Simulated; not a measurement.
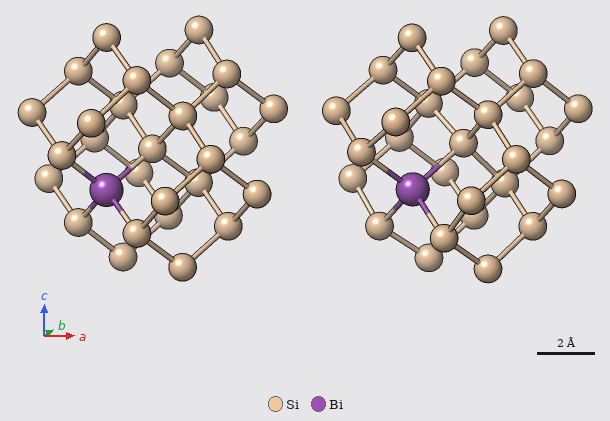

Two geometries of a defect cell of composition Si$_{63}$Bi (cell charge +1), drawn at one scale. One is the start of a relaxation, the other its converged end. Style: ball-and-stick. Shown: the atoms within 5.0 Å of the atom that moves most (axes of the cell of the calculation (origin shifted)), slightly off an axis.

Theory: DFT, PBEsol, PAW, plane waves. Settings: plane-wave cutoff 420 eV; k-point mesh 1 × 1 × 1; mesh shifted by (0.25, 0.25, 0.25); no spin polarisation; atoms relaxed in a fixed cell; force threshold 0.03 eV/Å; at most 80 steps.

Which geometry has the lower energy?

Answer. The right one is the relaxed one. The energy falls by 2.244 eV per cell of the calculation in 3 geometry steps. Largest force component: 2.7 eV/Å at the start, 0.014 eV/Å at the end. The atom that moves furthest is a Si atom (0.31 Å roughly along [1 1 1]). By element the largest moves are Si 0.31 Å, Bi 0.05 Å. The cell doesn't change. Near-neighbour distances that change, for instance: Bi–Si 2.341 → 2.613 Å, Bi–Si 2.390 → 2.613 Å, Si–Si 2.407 → 2.348 Å, Si–Si 2.380 → 2.326 Å. Bond angles that change, for instance: Si–Si–Si 111.4° → 102.3°, Si–Si–Si 109.8° → 102.2°, Si–Si–Bi 110.8° → 103.3°. The run took about 30 s of wall time on a shared GPU.

Limits of the set-up: the cell is charged, on a uniform background, and energies carry no finite-size correction.
